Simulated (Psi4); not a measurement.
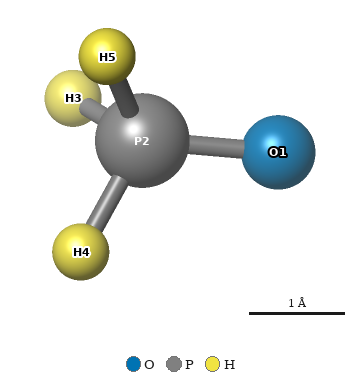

Figure 1. The structure (ball-and-stick view, seen at a tilt; atoms are numbered from 1 in the order of the input).

## Excited-state calculation of PH$_{3}$O

The run: excited-state calculation of PH$_{3}$O, SMILES O=[PH3]. Method and program: TDDFT (PBE0)/6-311+G**, RKS (Psi4 1.11).

The geometry comes from this level: GFN2-xTB.

## The input (input.inp)
```python
memory 1600 MB

molecule system {
  0 1
  O     -2.61152592    -0.62034039     1.00712954
  P     -0.11056788    -0.02768449     0.04257553
  H      1.52512237     1.06743070     1.77520872
  H      1.25413564    -2.07552400    -0.85961752
  H     -0.05716422     1.65611818    -1.96529627
  units au
  symmetry c1
}

set basis 6-311+G**
set reference rks
set puream true
set scf_type pk
set dft_radial_points 99
set dft_spherical_points 590
set save_jk true

from psi4.driver.procrouting.response.scf_response import tdscf_excitations
e, wfn = energy("pbe0", return_wfn=True)
states = tdscf_excitations(wfn, states=5, tda=False)
```

Command:
```bash
psi4 input.inp input.out -n 1
```

## What the program printed
```
Psi4 1.11 release

   => Loading Basis Set <=

    Name: 6-311+G**
    Role: ORBITAL
    Keyword: BASIS

         ---------------------------------------------------------
                                   SCF
                              RKS Reference
                        1 Threads,   1525 MiB Core
         ---------------------------------------------------------

  ==> Geometry <==

    Molecular point group: c1
    Full point group: C1

    Geometry (in Bohr), charge = 0, multiplicity = 1:

       Center              X                  Y                   Z               Mass
    ------------   -----------------  -----------------  -----------------  -----------------
         O           -1.762343766417    -0.417774820515     0.679683016319    15.994914619570
         P            0.738614273583     0.174881079485    -0.284870993681    30.973761998420
         H            2.374304523583     1.269996269485     1.447762196319     1.007825032230
         H            2.103317793583    -1.872958430515    -1.187064043681     1.007825032230
         H            0.792017933583     1.858683749485    -2.292742793681     1.007825032230

  Running in c1 symmetry.

  Rotational constants: A =      3.54125  B =      0.60231  C =      0.60213 [cm^-1]
  Rotational constants: A = 106164.02454  B =  18056.87787  C =  18051.37449 [MHz]
  Nuclear repulsion =   66.903001442541282

  Charge       = 0
  Multiplicity = 1
  Electrons    = 26
  Nalpha       = 13
  Nbeta        = 13

  ==> Algorithm <==

  SCF Algorithm Type is PK.
  DIIS enabled.
  MOM disabled.
  Fractional occupation disabled.
  Guess Type is SAD.
  Energy threshold   = 1.00e-06
  Density threshold  = 1.00e-06
  Integral threshold = 1.00e-12

  ==> Primary Basis <==

  Basis Set: 6-311+G**
    Blend: 6-311+G**
    Number of shells: 36
    Number of basis functions: 70
    Number of Cartesian functions: 72
    Spherical Harmonics?: true
    Max angular momentum: 2

  ==> DFT Potential <==

   => LibXC <=

    Version 7.1.2

   => Composite Functional: PBE0 <=

    PBE0 Hyb-GGA Exchange-Correlation Functional

    Deriv               =              1
    GGA                 =           TRUE
    Meta                =          FALSE

    Exchange Hybrid     =           TRUE
    MP2 Hybrid          =          FALSE

   => Exchange Functionals <=

    0.7500   Perdew, Burke & Ernzerhof

   => Exact (HF) Exchange <=

    0.2500               HF

   => Correlation Functionals <=

    1.0000   Perdew, Burke & Ernzerhof

   => LibXC Density Thresholds  <==

    XC_HYB_GGA_XC_PBEH:  1.00E-15

   => Molecular Quadrature <=

    Radial Scheme          =       TREUTLER
    Pruning Scheme         =           NONE
    Nuclear Scheme         =       TREUTLER

    Blocking Scheme        =         OCTREE
    BS radius alpha        =              1
    Pruning alpha          =              1
    Radial Points          =             99
    Spherical Points       =            590
    Total Points           =         282858
    Total Blocks           =           2090
    Max Points             =            256
    Max Functions          =             70
    Weights Tolerance      =       1.00E-15

  ==> Integral Setup <==

  Using in-core PK algorithm.
   Calculation information:
      Number of atoms:                   5
      Number of AO shells:              36
      Number of primitives:             62
      Number of atomic orbitals:        72
      Number of basis functions:        70

      Integral cutoff                 1.00e-12
      Number of threads:                 1

  Performing in-core PK
  Using 6177710 doubles for integral storage.
  We computed 218797 shell quartets total.
  Whereas there are 222111 unique shell quartets.

  ==> DiskJK: Disk-Based J/K Matrices <==

    J tasked:                  Yes
    K tasked:                  Yes
    wK tasked:                  No
    Memory [MiB]:              656
    Schwarz Cutoff:          1E-12

  Cached 100.0% of DFT collocation blocks in 0.477 [GiB].

  Minimum eigenvalue in the overlap matrix is 3.6206664728E-03.
  Reciprocal condition number of the overlap matrix is 5.7807319603E-04.
    Using symmetric orthogonalization.

  ==> Pre-Iterations <==

  SCF Guess: Superposition of Atomic Densities via on-the-fly atomic UHF (no occupation information).

   -------------------------
    Irrep   Nso     Nmo
   -------------------------
     A         70      70
   -------------------------
    Total      70      70
   -------------------------

  ==> Iterations <==

                        Total Energy        Delta E     RMS |[F,P]|

   @RKS iter SAD:  -418.02595056578292   -4.18026e+02   0.00000e+00
   @RKS iter   1:  -417.95287134412035    7.30792e-02   1.13465e-02 DIIS/ADIIS
   @RKS iter   2:  -416.78422440130930    1.16865e+00   2.50028e-02 DIIS/ADIIS
   @RKS iter   3:  -418.17185577460521   -1.38763e+00   1.83985e-03 DIIS/ADIIS
   @RKS iter   4:  -418.17544153177914   -3.58576e-03   6.82413e-04 DIIS/ADIIS
   @RKS iter   5:  -418.17618445931532   -7.42928e-04   1.36518e-04 DIIS/ADIIS
   @RKS iter   6:  -418.17622741921588   -4.29599e-05   2.10655e-05 DIIS
   @RKS iter   7:  -418.17622828348050   -8.64265e-07   1.72686e-06 DIIS
   @RKS iter   8:  -418.17622828933412   -5.85362e-09   2.17430e-07 DIIS
  Energy and wave function converged.

  ==> Post-Iterations <==

   Electrons on quadrature grid:
      Ntotal   =   26.0000000362 ; deviation = 3.625e-08

    Orbital Energies [Eh]
    ---------------------

    Doubly Occupied:

       1A    -77.276692     2A    -19.157799     3A     -6.678899
       4A     -4.814213     5A     -4.814200     6A     -4.814196
       7A     -1.017468     8A     -0.676669     9A     -0.474027
      10A     -0.473674    11A     -0.405360    12A     -0.306266
      13A     -0.306194

    Virtual:

      14A     -0.009377    15A     -0.004747    16A      0.039460
      17A      0.039506    18A      0.060210    19A      0.060730
      20A      0.092547    21A      0.124668    22A      0.215322
      23A      0.215326    24A      0.243333    25A      0.260465
      26A      0.265739    27A      0.265813    28A      0.352195
      29A      0.352637    30A      0.375742    31A      0.452878
      32A      0.597795    33A      0.598152    34A      0.700456
      35A      0.896284    36A      0.896580    37A      1.036453
      38A      1.108974    39A      1.109004    40A      1.141314
      41A      1.248056    42A      1.325878    43A      1.325971
      44A      1.418916    45A      1.522069    46A      1.522181
      47A      1.549481    48A      1.674997    49A      1.675397
      50A      1.830156    51A      1.985738    52A      2.181483
      53A      2.182433    54A      2.546956    55A      2.547192
      56A      2.743408    57A      2.891465    58A      2.891540
      59A      3.051650    60A      3.051813    61A      3.598325
      62A      5.056051    63A      5.056179    64A      5.250018
      65A      7.188642    66A     13.933223    67A     13.933633
      68A     14.141776    69A     49.997381    70A    163.535672

    Final Occupation by Irrep:
              A
    DOCC [    13 ]
    NA   [    13 ]
    NB   [    13 ]

  @RKS Final Energy:  -418.17622828933412

   => Energetics <=

    Nuclear Repulsion Energy =             66.9030014425412816
    One-Electron Energy =                -710.1118496145664949
    Two-Electron Energy =                 249.8730166545833811
    DFT Exchange-Correlation Energy =     -24.8403967718922836
    Empirical Dispersion Energy =           0.0000000000000000
    VV10 Nonlocal Energy =                  0.0000000000000000
    Total Energy =                       -418.1762282893341762

Computation Completed

Properties will be evaluated at   0.000000,   0.000000,   0.000000 [a0]

Properties computed using the SCF density matrix

 Multipole Moments:

 ------------------------------------------------------------------------------------
     Multipole            Electronic (a.u.)      Nuclear  (a.u.)        Total (a.u.)
 ------------------------------------------------------------------------------------

 L = 1.  Multiply by 2.5417464519 to convert [e a0] to [Debye]
 Dipole X            :         -0.7869265            2.2501042            1.4631777
 Dipole Y            :         -0.1911092            0.5367392            0.3456300
 Dipole Z            :          0.3031813           -0.8676454           -0.5644641
 Magnitude           :                                                    1.6059168

 ------------------------------------------------------------------------------------

	total time  =          6 seconds =       0.10 minutes

******************************************************************************************
**********                               WARNING                                **********
**********       The names of excited state variables changed between 1.5       **********
**********     and 1.6. For a quick solution, remove the symmetry specifier     **********
**********   from the variable name. For full details, see 'Notes on Psivars'   **********
**********                        in the documentation.                         **********
******************************************************************************************

         ---------------------------------------------------------
                         TDSCF excitation energies
         ---------------------------------------------------------

  ==> Options <==

     Residual threshold  : 1.0000e-04
     Initial guess       : denominators
     Reference           : RHF
     Solver type         : RPA (Hamiltonian)

  ==> Requested Excitations <==

      5 singlet states with A symmetry

  ==> Seeking the lowest 5 singlet states with A symmetry

                        Generalized Hamiltonian Solver

  ==> Options <==

    Max number of iterations        = 60
    Eigenvector tolerance           = 1.0000e-04
    Max number of expansion vectors = 1000

  => Iterations <=
                              Max[D[value]]     Max[|R|]   # vectors
  HamiltonianSolver iter   1:   2.99729e-01  8.66875e-02     20
  HamiltonianSolver iter   2:   1.64955e-03  2.31899e-02     30
  HamiltonianSolver iter   3:   4.49197e-05  5.35474e-03     40
  HamiltonianSolver iter   4:   2.52400e-06  1.39959e-03     50
  HamiltonianSolver iter   5:   1.28537e-07  4.63036e-04     60
  HamiltonianSolver iter   6:   7.69718e-09  7.93116e-05     70      Converged

******************************************************************************************
**********                               WARNING                                **********
**********  Length-gauge rotatory strengths are **NOT** gauge-origin invariant  **********
******************************************************************************************

                                    Excitation Energy         Total Energy        Oscillator Strength             Rotatory Strength
     #   Sym: GS->ES (Trans)        au              eV              au          au (length)    au (velocity)    au (length)    au (velocity)
    ---- -------------------- --------------- --------------- --------------- --------------- --------------- --------------- ---------------
     1        A->A (1 A)       0.23885         6.49942        -417.93738       0.0121          0.0163         -0.0001         -0.0001
     2        A->A (1 A)       0.23892         6.50135        -417.93731       0.0121          0.0163          0.0001          0.0001
     3        A->A (1 A)       0.25499         6.93871        -417.92124       0.0240          0.0215          0.0000         -0.0000
     4        A->A (1 A)       0.25507         6.94091        -417.92115       0.0240          0.0215         -0.0000          0.0000
     5        A->A (1 A)       0.29813         8.11242        -417.87810       0.0000          0.0000         -0.0000         -0.0000

Contributing excitations and de-excitations
Only contributions with abs(coeff) > 1.00e-01 will be printed:

Excited State    1 (1 A):   0.23885 au   190.76 nm f = 0.0121
  Sums of squares: Xssq =  1.000375e+00; Yssq =  3.750339e-04; Xssq - Yssq =  1.000000e+00
     13a  ->  14a     0.468027 (21.905%)
     13a  ->  15a     0.874617 (76.495%)

Excited State    2 (1 A):   0.23892 au   190.71 nm f = 0.0121
  Sums of squares: Xssq =  1.000375e+00; Yssq =  3.748639e-04; Xssq - Yssq =  1.000000e+00
     12a  ->  14a    -0.467654 (21.870%)
     12a  ->  15a    -0.874823 (76.532%)

Excited State    3 (1 A):   0.25499 au   178.68 nm f = 0.0240
  Sums of squares: Xssq =  1.000273e+00; Yssq =  2.728524e-04; Xssq - Yssq =  1.000000e+00
     13a  ->  14a     0.873722 (76.339%)
     13a  ->  15a    -0.475880 (22.646%)

Excited State    4 (1 A):   0.25507 au   178.63 nm f = 0.0240
  Sums of squares: Xssq =  1.000273e+00; Yssq =  2.733565e-04; Xssq - Yssq =  1.000000e+00
     12a  ->  14a    -0.873951 (76.379%)
     12a  ->  15a     0.475494 (22.609%)

Excited State    5 (1 A):   0.29813 au   152.83 nm f = 0.0000
  Sums of squares: Xssq =  1.000256e+00; Yssq =  2.559987e-04; Xssq - Yssq =  1.000000e+00
     12a  ->  17a     0.307021 ( 9.426%)
     12a  ->  18a     0.648709 (42.082%)
     13a  ->  16a    -0.297806 ( 8.869%)
     13a  ->  19a    -0.619480 (38.376%)

******************************************************************************************
**********                               WARNING                                **********
**********       The names of excited state variables changed between 1.5       **********
**********     and 1.6. For a quick solution, remove the symmetry specifier     **********
**********   from the variable name. For full details, see 'Notes on Psivars'   **********
**********                        in the documentation.                         **********
******************************************************************************************

    Psi4 run time: 0:00:29.96
```

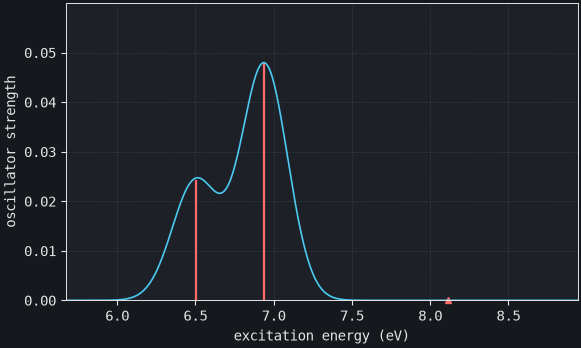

Figure 2. Computed excitations as sticks (degenerate states added up, dark ones marked on the axis), with a Gaussian envelope of 0.35 eV full width at half maximum, scaled to the tallest. Of the 5 states the lowest lies at 6.50 eV (f = 0.012); the strongest line is at 6.94 eV, or 179 nm (f = 0.048, summed over 2 states that lie within 0.004 eV).

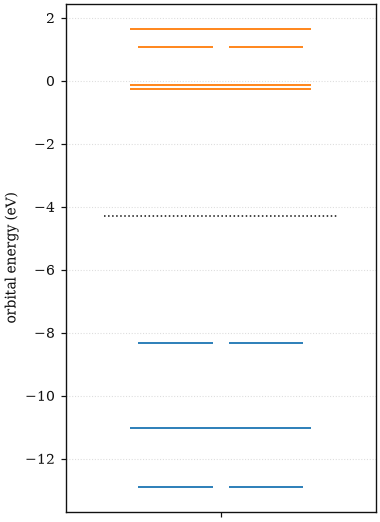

Figure 3. Orbital energies near the frontier; the dotted line parts filled from empty levels, and levels within 0.02 eV of each other stand side by side. Highest filled −8.33 eV, lowest empty −0.26 eV, 8.07 eV apart.

## Key numbers

```json
{"quantity": "outcome", "value": "converged"}
{"quantity": "total energy", "value": "−418.176228 hartree"}
{"quantity": "basis functions", "value": "70"}
{"quantity": "HOMO", "value": "−8.33 eV"}
{"quantity": "LUMO", "value": "−0.26 eV"}
{"quantity": "dipole moment", "value": "4.08 D"}
{"quantity": "lowest excitation", "value": "6.50 eV"}
{"quantity": "hardware", "value": "1 thread of Intel Xeon (Sapphire Rapids), 16 GiB of memory available, shared host"}
{"quantity": "wall time", "value": "31 s"}
{"quantity": "peak memory", "value": "0.76 GiB"}
```
